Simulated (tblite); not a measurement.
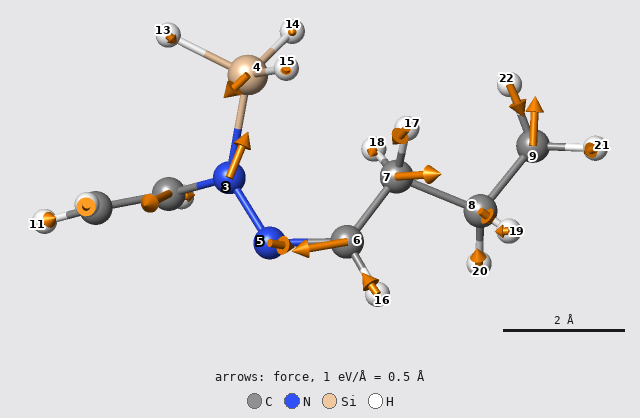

Starting geometry of C6H14N2Si with the computed forces as orange arrows. Style: ball-and-stick. Shown at a tilt.

Level of theory: GFN2-xTB geometry optimisation, gas phase in tblite 0.8.0. 

Question: Is this structure relaxed? If not, where do the atoms go?

Answer: It isn't relaxed: the largest force vector, on a C atom, is 2.45 eV/Å. The final displacements have little in common with the starting forces (cosine between the two patterns 0.22). After 253 geometry steps the energy has fallen by 25.8 kcal/mol. The largest move after the best rigid fit is that of an H atom, 2.48 Å. By element the largest moves are H 2.48 Å, C 0.83 Å, Si 0.30 Å, N 0.18 Å. Near-neighbour distances that change, for instance: C–N 1.443 → 1.389 Å, C–H 1.137 → 1.088 Å, N–Si 1.800 → 1.752 Å, C–H 1.110 → 1.075 Å. Among the angles between lasting bonds that change: C–C–N 114.6° → 126.0°, N–C–H 123.0° → 112.4°, N–N–C 117.7° → 125.9°. Among other motions, groups turn about C–N by about 110°, C–C by about 35°, N–N by about 25°.

Cost: the GFN2-xTB geometry optimisation behind this (23 atoms in its input) needed 2.1 s of wall time on one thread of Intel Xeon 6975P-C, with a peak memory of 0.18 GiB. The host was shared with other jobs, which can slow a run.
